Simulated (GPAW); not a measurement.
## Quasiparticle gap of ZrSe2 (2H monolayer) in GPAW

Aim: the G0W0 gap of ZrSe2 (2H monolayer) on LDA, step by step.

Method: LDA and many-body steps on it, plane waves, in GPAW 26.7.0.

### Step 1. The structure

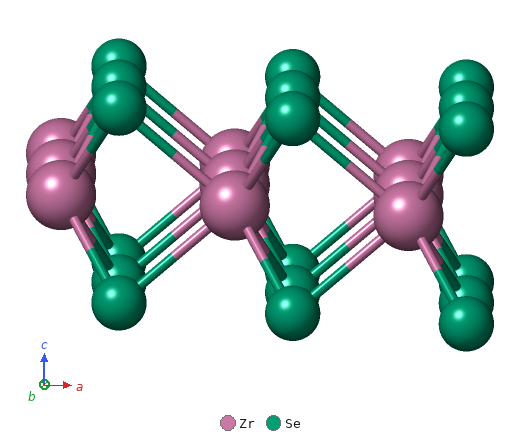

Start, viewed nearly edge on; zirconium pink, selenium teal. 3×3×1 cells are drawn.

The cell holds 3 atoms: 1 Zr and 2 Se. Its edges and angles: a = 3.860 Å, b = 3.860 Å, c = 14.800 Å, α = 90.0°, β = 90.0°, γ = 120.0°. Vacuum lies along c.

The start is a generated structure, not a measured one.

### Step 2. Relaxation

This step: GPAW 26.7.0; DFT, LDA, plane waves, PAW.

Gaps follow bond lengths, so the structure is brought to rest first.

File run.py:

```python
import json
import numpy as np
from gpaw.mpi import world
from ase import Atoms
from ase.constraints import FixSymmetry
from ase.filters import FrechetCellFilter
from ase.optimize import BFGS
from gpaw import GPAW, PW, FermiDirac

atoms = Atoms(['Zr', 'Se', 'Se'],
    cell=[[3.8595477800, 0.0000000000, 0.0000000000],
      [-1.9297738900, 3.3424664246, 0.0000000000],
      [0.0000000000, 0.0000000000, 14.8000000000]],
    scaled_positions=[[0.3333333333, 0.6666666667, 0.5000000000],
      [0.6666666667, 0.3333333333, 0.6273100460],
      [0.6666666667, 0.3333333333, 0.3726899540]],
    pbc=(True, True, False))
atoms.set_constraint(FixSymmetry(atoms))
atoms.calc = GPAW(mode=PW(550),
    xc='LDA',
    kpts={'size': (9, 9, 1), 'gamma': True},
    occupations=FermiDirac(0.02),
    convergence={'density': 1e-5},
    txt='relax.txt')
steps = []
opt = BFGS(FrechetCellFilter(atoms, mask=[1, 1, 0, 0, 0, 1]), logfile='bfgs.log')
opt.attach(lambda: steps.append([atoms.get_potential_energy(), atoms.cell[:], atoms.positions.copy(), atoms.get_forces()]))
converged = opt.run(fmax=0.03, steps=50)
res = {'converged': bool(converged), 'steps': steps, 'cell': atoms.cell[:], 'frac': atoms.get_scaled_positions()}

if world.rank == 0:
    with open('result.json', 'w') as f:
        json.dump(res, f, default=lambda x: x.tolist())
```

Launch:

```console
mpirun -n 8 gpaw python run.py
```

Numbers of over 12 decimals in the logs are rounded to 6 here.

Output:

```text
Step     Time          Energy          fmax
BFGS:    0       -18.858242        2.635342
BFGS:    1       -19.172304        2.328623
BFGS:    2       -19.980069        0.321727
[...]
BFGS:    6       -19.987160        0.069634
BFGS:    7       -19.987410        0.028278
```

Run time: 57 s. Hardware: 8 MPI ranks of Intel Xeon 6975P-C (Granite Rapids), shared host; peak memory 1.7 GiB.

The steps of the relaxation:

```csv
step,energy less that of the first step (eV),largest force (eV/Å)
1,0.0000,2.6353
2,-0.3141,2.3286
3,-1.1218,0.3217
4,-1.1269,0.0035
5,-1.1277,0.0660
6,-1.1282,0.0855
7,-1.1289,0.0696
8,-1.1292,0.0283
```

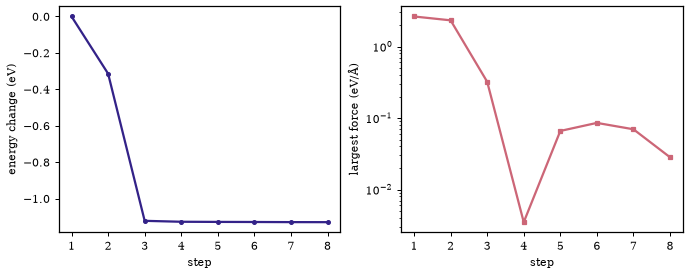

Energy and largest force along the relaxation.

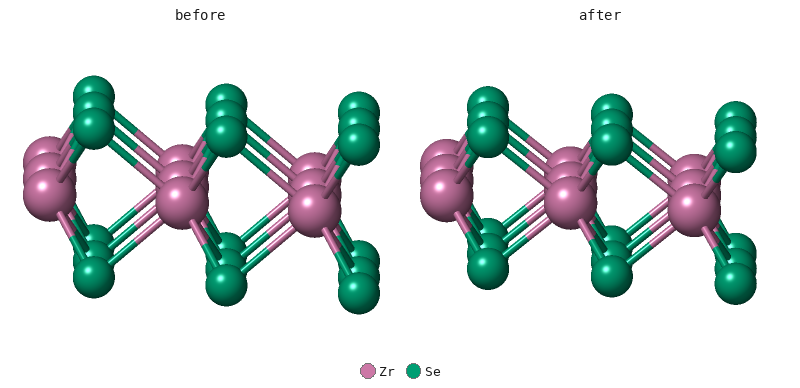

Before and after, at one scale.

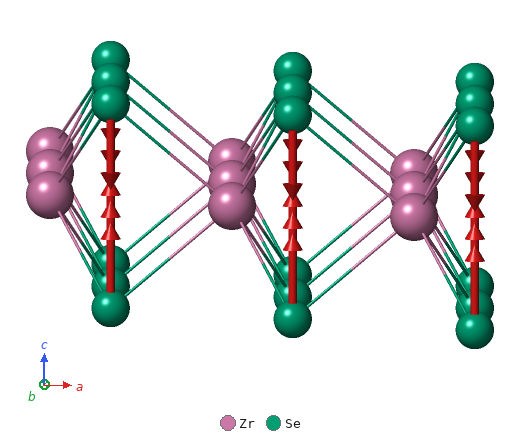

Displacements in the relaxation, exaggerated; the longest in the cell stands for 0.21 Å. 3×3×1 cells are drawn.

The atoms that moved most (Å):

```csv
atom,dx,dy,dz,length
Se2,0.000,0.000,-0.214,0.214
Se3,0.000,0.000,0.214,0.214
```

Final coordinates:

```xyz
3
Lattice="3.6056 0.0000 0.0000 -1.8028 3.1226 0.0000 0.0000 0.0000 14.8000" Properties=species:S:1:pos:R:3
Zr    0.0000    2.0817    7.4000
Se    1.8028    1.0409    9.0697
Se    1.8028    1.0409    5.7303
```

### Step 3. Ground state

The ground-state density comes first.

File run.py:

```python
import json
import numpy as np
from gpaw.mpi import world
from ase import Atoms
from gpaw import GPAW, PW, FermiDirac

atoms = Atoms(['Zr', 'Se', 'Se'],
    cell=[[3.6056440896, 0.0000000000, 0.0000000000],
      [-1.8028220448, 3.1225793786, 0.0000000000],
      [0.0000000000, 0.0000000000, 14.8000000000]],
    scaled_positions=[[0.3333333333, 0.6666666667, 0.5000000000],
      [0.6666666667, 0.3333333333, 0.6128197964],
      [0.6666666667, 0.3333333333, 0.3871802036]],
    pbc=(True, True, False))
calc = GPAW(mode=PW(450),
    xc='LDA',
    kpts={'size': (12, 12, 1), 'gamma': True},
    occupations=FermiDirac(0.001),
    nbands=-7,
    convergence={'density': 1e-6, 'bands': -3},
    maxiter=100,
    txt='gs.txt')
atoms.calc = calc
res = {'energy': atoms.get_potential_energy()}
kpts = calc.get_ibz_k_points()
res['kpts'] = kpts
res['eigenvalues'] = [calc.get_eigenvalues(kpt=k) for k in range(len(kpts))]
res['n_electrons'] = calc.get_number_of_electrons()
calc.write('gs.gpw')

if world.rank == 0:
    with open('result.json', 'w') as f:
        json.dump(res, f, default=lambda x: x.tolist())
```

Launch:

```console
mpirun -n 8 gpaw python run.py
```

Output:

```text
__  _  _
 | _ |_)|_||  |
 |__||  | ||/\| - 26.7.0

Input parameters:
  mode=PW(ecut=450.000000),
  convergence={'density': 1e-06, 'bands': -3},
  kpts=MonkhorstPack(size=(12, 12, 1), gamma=True),
  maxiter=100,
  nbands=-7,
  occupations=Occupations(name='fermi-dirac', width=0.001, fixmagmom=False),
  xc=XC(name='LDA')
  [... matrices ...]
Diagonalizing LCAO Hamiltonian
Converting LCAO to pw mode

           Se

        Zr

           Se

Atoms  # Å, Bohr magnetons
|   | symbol |         x |        y |        z |    initial magnetic moments |
| 0 |     Zr | -0.000000 | 2.081720 | 7.400000 | ( 0.0000,  0.0000,  0.0000) |
| 1 |     Se |  1.802822 | 1.040860 | 9.069733 | ( 0.0000,  0.0000,  0.0000) |
| 2 |     Se |  1.802822 | 1.040860 | 5.730267 | ( 0.0000,  0.0000,  0.0000) |

Unit cell  # Å
| periodic |         x |        y |         z |   lengths |     angles |
|      yes |  3.605644 | 0.000000 |  0.000000 |  3.605644 |  90.000000 |
|      yes | -1.802822 | 3.122579 |  0.000000 |  3.605644 |  90.000000 |
|       no |  0.000000 | 0.000000 | 14.800000 | 14.800000 | 120.000000 |

Number of symmetries: 12
Symmetry operations  # r_c * U_cc + t_c -> r_c
|    | kind |            matrix            |
|  0 |  σ   |  1, 1, 0,  0,-1, 0,  0, 0, 1 |
|  1 |  C2  |  1, 1, 0,  0,-1, 0,  0, 0,-1 |
|  2 |  E   |  1, 0, 0,  0, 1, 0,  0, 0, 1 |
|  3 |  σ   |  1, 0, 0,  0, 1, 0,  0, 0,-1 |
|  4 |  C3  |  0, 1, 0, -1,-1, 0,  0, 0, 1 |
|  5 |  S3  |  0, 1, 0, -1,-1, 0,  0, 0,-1 |
|  6 |  σ   |  0,-1, 0, -1, 0, 0,  0, 0, 1 |
|  7 |  C2  |  0,-1, 0, -1, 0, 0,  0, 0,-1 |
|  8 |  σ   | -1, 0, 0,  1, 1, 0,  0, 0, 1 |
|  9 |  C2  | -1, 0, 0,  1, 1, 0,  0, 0,-1 |
| 10 |  C3  | -1,-1, 0,  1, 0, 0,  0, 0, 1 |
| 11 |  S3  | -1,-1, 0,  1, 0, 0,  0, 0,-1 |

BZ-sampling:
  Number of BZ points: 144
  Number of IBZ points: 19

  Monkhorst-Pack size: [12, 12, 1]
  Monkhorst-Pack shift: [0.041667, 0.041667, 0.0]

K-points  # in reciprocal-cell coordinates
|     |                                coordinates |     weight |
|   0 | ( -0.00000000,  -0.00000000,   0.00000000) | 0.00694444 |
|   1 | (  0.08333333,  -0.00000000,   0.00000000) | 0.04166667 |
|   2 | (  0.16666667,  -0.08333333,   0.00000000) | 0.04166667 |
|   3 | (  0.16666667,  -0.00000000,   0.00000000) | 0.04166667 |
|   4 | (  0.25000000,  -0.08333333,   0.00000000) | 0.08333333 |
|   5 | (  0.25000000,  -0.00000000,   0.00000000) | 0.04166667 |
|   6 | (  0.33333333,  -0.16666667,   0.00000000) | 0.04166667 |
|   7 | (  0.33333333,  -0.08333333,   0.00000000) | 0.08333333 |
|   8 | (  0.33333333,  -0.00000000,   0.00000000) | 0.04166667 |
|   9 | (  0.33333333,   0.33333333,   0.00000000) | 0.01388889 |
| ... |                                            |            |
|  18 | (  0.50000000,   0.50000000,   0.00000000) | 0.02083333 |

Plane wave coefficients: 3663
Cutoff: 450.000000 eV

Spin-components: 1 (collinear spins)
Bands:           19
Projectors:      16
Spin-degeneracy: 2
Datatype:        complex128

  Storage: CPU
  Wave functions: 21_157_488 bytes (2_644_686 per core)
  Projectors: 25_611_696 bytes (3_201_462 per core)
  [... matrices ...]
Parallelization:
  kpt:    4
  domain: 2
  band:   1

Density:
  Valence electrons: 24.0
  Components: 1
  Grid points: [18 18 75]
  Charge: 0.0  # |e|

Potential:
  Grid points: [18 18 75]

species:
  Zr:
    name:    Zirconium
    Z:       40.0
    valence: 12
    core:    28
    charge:  0.0  # [|e|]
    compensation charges:
      type: gauss
      rc: 0.40  # [Å]
      lmax: 2
    cutoffs:
      filter: 2.39  # [Å]
      core: 1.59  # [Å]
    projectors
    | kind |    occ | energy [eV] | rcut [Å] |
    |   4s |  2.000 |     -54.491 |    1.323 |
    |   5s |  2.000 |      -4.587 |    1.323 |
    |   4p |  6.000 |     -32.510 |    1.334 |
    |   5p |  0.000 |      -1.548 |    1.334 |
    |   4d |  2.000 |      -3.736 |    1.244 |
    |    d |        |      23.475 |    1.244 |

    Using partial waves for Zr as LCAO basis

  Se:
    name:    Selenium
    Z:       34.0
    valence: 6
    core:    28
    charge:  0.0  # [|e|]
    compensation charges:
      type: gauss
      rc: 0.27  # [Å]
      lmax: 2
    cutoffs:
      filter: 1.77  # [Å]
      core: 2.67  # [Å]
    projectors
    | kind |    occ | energy [eV] | rcut [Å] |
    |   4s |  2.000 |     -17.472 |    0.847 |
    |   4p |  4.000 |      -6.656 |    1.005 |
    |    s |        |       9.739 |    0.847 |
    |    p |        |      20.555 |    1.005 |
    |    d |        |       0.000 |    0.847 |

    Using partial waves for Se as LCAO basis

Reference energy: -229820.909977  # eV

eigensolver:
  PPCG
  Converge bands: -3
  niter=2

density mixing:
  MSR1-Mixer
  Pratt-step length: 0.05
  Maximum mixing coefficient: 0.75
  Old densities: 10
  SVD Regularization: 0.005
  Good broyden scale: 1.0
  Trust region scale: 1.0
  Backstep threshold: 4.0
  History deletion threshold: 6.0
  Fourier metric: weight=20.0, sigma=0.015

occupation numbers:
  Fermi-Dirac:
    width: 0.0010  # eV

poisson solver:
  ecut: 3600.000000  # eV

xc functional:
  name: None

Initialization done in: 2.254 s

convergence criteria:
- Maximum integral of absolute [dens]ity change: 1e-06 electrons / valence electron
- Maximum [total energy] change in last 3 cyles: 0.0005 eV / valence electron
- Maximum integral of absolute [eigenst]ate change: 4e-08 eV^2 / valence electron
maximum number of iterations: 100

SCF iterations
|iter     |     time |      energy | eigst |  dens |
|iter:   1|  |  -20.401417 | +0.53 |       |
|iter:   2|  |  -20.316015 | -1.00 | -1.11 |
|iter:   3|  |  -20.005737 | -1.22 | -1.16 |
|iter:   4|  |  -19.975451 | -1.25 | -1.56 |
|iter:   5|  |  -19.950552 | -1.96 | -1.75 |
|iter:   6|  |  -19.949612 | -3.46 | -2.24 |
|iter:   7|  |  -19.949628c| -4.42 | -3.12 |
|iter:   8|  |  -19.949632c| -5.15 | -3.78 |
|iter:   9|  |  -19.949633c| -5.86 | -4.33 |
|iter:  10|  |  -19.949633c| -6.60 | -4.76 |
|iter:  11|  |  -19.949633c| -7.30 | -5.39 |
|iter:  12|  |  -19.949633c| -7.67c| -5.51 |
|iter:  13|  |  -19.949633c| -7.91c| -6.31c|

Converged in 13 steps
SCF loop duration: 8.176 s (0.629 s/step)
Energy contributions relative to reference atoms: (reference = -229820.909977)
  [... matrices ...]
Energy contributions:
  Kinetic:          26.351073
  Coulomb:         -27.288737
  Zero:              0.220180
  External:          0.000000
  Xc:              -19.232149
  Entropy:          -0.000000
  Spinorbit:         0.000000
  ----------------------------
  Free energy:     -19.949633
  Extrapolated:    -19.949633

dipole moment: (0.622813, -0.359550, 0.000113)  # |e|*Ang

Fermi level: -1.182
Eigenvalues  # (at kpt = [-0.000, -0.000, 0.000])
| band index |      eig [eV] | occ [0-2] |
|          0 |       -49.684 |     2.000 |
|        ... |               |           |
|          4 |       -14.014 |     2.000 |
|          5 |       -12.995 |     2.000 |
|          6 |        -5.252 |     2.000 |
|          7 |        -2.504 |     2.000 |
|          8 |        -2.504 |     2.000 |
|          9 |        -1.814 |     2.000 |
|         10 |        -1.517 |     2.000 |
|         11 |        -1.517 |     2.000 |
|         12 |         0.631 |     0.000 |
|         13 |         2.481 |     0.000 |
|         14 |         2.481 |     0.000 |
|         15 |         2.601 |     0.000 |
|         16 |         2.601 |     0.000 |
|         17 |         3.283 |     0.000 |
|         18 |         5.104 |     0.000 |

Gap: 0.683 eV
Transition (v -> c):
  (s=0, k=2, n=11, [0.17, -0.08, 0.00]) -> (s=0, k=12, n=12, [0.42, -0.00, 0.00])
Direct/indirect transitions are different
Direct gap: 0.994 eV
Transition at: (s=0, k=6, n=11, [0.33, -0.17, 0.00])
vacuum-level: 5.186  # V
# Writing to gs.gpw (mode='')
  [... matrices ...]
```

Elapsed: 14 s, on 8 MPI ranks; peak memory 1.3 GiB.

This step gave:

```yaml
total_energy: -19.95 eV
gap: 0.6834 eV
k_of_the_valence_top: 0.1667, -0.0833, 0
k_of_the_conduction_bottom: 0.4167, 0, 0
least_direct_gap: 0.9935 eV
```

The gap is indirect, with the least direct gap 0.31 eV higher.

### Step 4. Bands along the symmetry lines

Levels along a band path, at the cheap level, show where the edges lie and whether the meshes to come will hold them.

File run.py:

```python
import json
import numpy as np
from gpaw.mpi import world
from gpaw import GPAW

path = [[0.000000, 0.000000, 0.000000],
    [0.062500, 0.000000, 0.000000],
    [0.125000, 0.000000, 0.000000],
    [0.187500, 0.000000, 0.000000],
    [0.250000, 0.000000, 0.000000],
    [0.312500, 0.000000, 0.000000],
    [0.375000, 0.000000, 0.000000],
    [0.437500, 0.000000, 0.000000],
    [0.500000, 0.000000, 0.000000],
    [0.479167, 0.041667, 0.000000],
    [0.458333, 0.083333, 0.000000],
    [0.437500, 0.125000, 0.000000],
    [0.416667, 0.166667, 0.000000],
    [0.395833, 0.208333, 0.000000],
    [0.375000, 0.250000, 0.000000],
    [0.354167, 0.291667, 0.000000],
    [0.333333, 0.333333, 0.000000],
    [0.291667, 0.291667, 0.000000],
    [0.250000, 0.250000, 0.000000],
    [0.208333, 0.208333, 0.000000],
    [0.166667, 0.166667, 0.000000],
    [0.125000, 0.125000, 0.000000],
    [0.083333, 0.083333, 0.000000],
    [0.041667, 0.041667, 0.000000],
    [0.000000, 0.000000, 0.000000]]
calc = GPAW('gs.gpw').fixed_density(kpts=path,
    symmetry='off',
    nbands=22,
    convergence={'bands': 18},
    txt='bands.txt')
res = {}
kpts = calc.get_ibz_k_points()
res['kpts'] = kpts
res['eigenvalues'] = [calc.get_eigenvalues(kpt=k) for k in range(len(kpts))]
res['n_electrons'] = calc.get_number_of_electrons()

if world.rank == 0:
    with open('result.json', 'w') as f:
        json.dump(res, f, default=lambda x: x.tolist())
```

Launch:

```console
mpirun -n 8 gpaw python run.py
```

Output:

```text
Diagonalizing LCAO Hamiltonian
Converting LCAO to pw mode
convergence criteria:
- Maximum integral of absolute [eigenst]ate change: 4e-08 eV^2 / valence electron
maximum number of iterations: 100

SCF iterations
|iter     |     time |      energy | eigst |  dens |
|iter:   1|  |             | +0.89 |       |
|iter:   2|  |             | -0.45 |       |
|iter:   3|  |             | -1.16 |       |
[...]
|iter:   9|  |             | -6.37 |       |
|iter:  10|  |             | -7.10 |       |
|iter:  11|  |             | -7.55c|       |
SCF steps: 11
  __  _  _
 | _ |_)|_||  |
 |__||  | ||/\| - 26.7.0

Input parameters:
  mode=PW(ecut=450.000000),
  convergence={'bands': 18},
  gpts=array([18, 18, 75]),
  kpts=KPoints(kpts=array([[0.      , 0.      , 0.      ],
         [0.0625  , 0.      , 0.      ],
         [0.125   , 0.      , 0.      ],
         [0.1875  , 0.      , 0.      ],
[...]
[0.479167, 0.041667, 0.      ],
         [0.458333, 0.083333, 0.      ],
[...]
[0.416667, 0.166667, 0.      ],
[...]
[0.25    , 0.25    , 0.      ],
[...]
[0.125   , 0.125   , 0.      ],
         [0.083333, 0.083333, 0.      ],
         [0.041667, 0.041667, 0.      ],
         [0.      , 0.      , 0.      ]])),
  maxiter=100,
  nbands=22,
  occupations=Occupations(name='fermi-dirac', width=0.001, fixmagmom=False),
  parallel={},
  symmetry=Symmetry(point_group=False, time_reversal=False),
  xc=XC(name='LDA')
  [... matrices ...]
timing:  # [seconds]
  Total: 0.092  # ━━━━━━━━━━━━━━━━━━━━━━━━━━━━━━━━━━━━━━━━━━━━━━━━━━━━━━━━━━━
```

The job ended after 14 s (8 MPI ranks; peak memory 1.4 GiB; 92 s of CPU time).

This step gave:

* gap: 0.6552 eV
* k of the valence top: 0.125, 0.125, 0
* k of the conduction bottom: 0.375, 0, 0
* least direct gap: 0.9935 eV

The gap is 0.655 eV, −0.028 eV from the run before at this level.

The electronic bands at the labelled points (eV, zero at the top of the highest filled band):

```csv
point,band 9,band 10,band 11,band 12,band 13,band 14,band 15,band 16
Γ,-1.21,-0.52,-0.23,-0.23,1.92,3.77,3.77,3.89
M,-2.54,-1.64,-0.50,-0.31,0.74,3.80,4.13,4.60
K,-2.64,-2.32,-1.60,-0.69,1.49,2.94,4.67,4.81
Γ,-1.21,-0.52,-0.23,-0.23,1.92,3.77,3.77,3.89
```

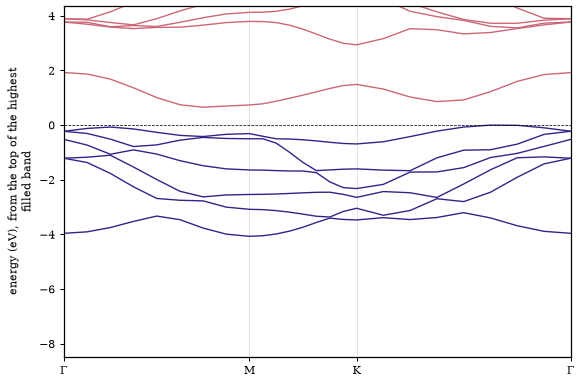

Electronic bands along the path; lines of filled and empty bands in two colours.

### Step 5. Empty states on the mesh, 9×9×1 mesh, 280 bands

The sums over transitions need many empty states on a uniform mesh; this step solves for them.

File run.py:

```python
import json
import numpy as np
from gpaw.mpi import world
from gpaw import GPAW

calc = GPAW('gs.gpw').fixed_density(kpts={'size': (9, 9, 1), 'gamma': True},
    parallel={'domain': 1, 'band': 1},
    txt='nscf.txt')
calc.diagonalize_full_hamiltonian(nbands=280)
calc.write('full.gpw', mode='all')
res = {}
kpts = calc.get_ibz_k_points()
res['kpts'] = kpts
res['eigenvalues'] = [calc.get_eigenvalues(kpt=k) for k in range(len(kpts))]
res['n_electrons'] = calc.get_number_of_electrons()

if world.rank == 0:
    with open('result.json', 'w') as f:
        json.dump(res, f, default=lambda x: x.tolist())
```

Launch:

```console
mpirun -n 8 gpaw python run.py
```

Output:

```text
Diagonalizing LCAO Hamiltonian
Converting LCAO to pw mode
convergence criteria:
- Maximum integral of absolute [eigenst]ate change: 4e-08 eV^2 / valence electron
maximum number of iterations: 100

SCF iterations
|iter     |     time |      energy | eigst |  dens |
|iter:   1|  |             | +0.62 |       |
|iter:   2|  |             | -0.88 |       |
|iter:   3|  |             | -1.49 |       |
[...]
|iter:  12|  |             | -6.83 |       |
|iter:  13|  |             | -7.27 |       |
|iter:  14|  |             | -7.75c|       |
SCF steps: 14
  __  _  _
 | _ |_)|_||  |
 |__||  | ||/\| - 26.7.0

Input parameters:
  mode=PW(ecut=450.000000),
  convergence={'density': 1e-06, 'bands': -3},
  gpts=array([18, 18, 75]),
  kpts=MonkhorstPack(size=(9, 9, 1), gamma=True),
  maxiter=100,
  nbands=19,
  occupations=Occupations(name='fermi-dirac', width=0.001, fixmagmom=False),
  parallel={'domain': 1, 'band': 1},
  xc=XC(name='LDA')
Matrix size: 3663x3663
# Writing to full.gpw (mode='all')
  [... matrices ...]

timing:  # [seconds]
  Total: 76.894  # ━━━━━━━━━━━━━━━━━━━━━━━━━━━━━━━━━━━━━━━━━━━━━━━━━━━━━━━━━━
```

Elapsed: 86 s, on 8 MPI ranks; peak memory 7.9 GiB; 10 min of CPU time.

Numbers from this step:

- gap: 0.6892 eV
- k of the valence top: 0.2222, -0.1111, 0
- k of the conduction bottom: 0.3333, 0, 0
- least direct gap: 1.030 eV
- k points computed: 12
- lowest point of the top converged band, above the valence top: 76.6134 eV

On this mesh the gap is 0.689 eV.

[end of part 1 of 2]

[Paths, hosts, dates, memory and timing lines, banners, echoed tables and standing remarks are left out of the program output.]

[Logs are printed without paths, hosts, clocks, repeated set-up lines and the standing remarks that a program may print on its own settings, such as how far it seeks lower states.]

[Runs of the session that timed out or met a known fault of the program may be left out.]

[Hosts, paths, dates, database ids (printed as entryN), source tags and the programs' standing remarks are cut or masked in the printed files.]
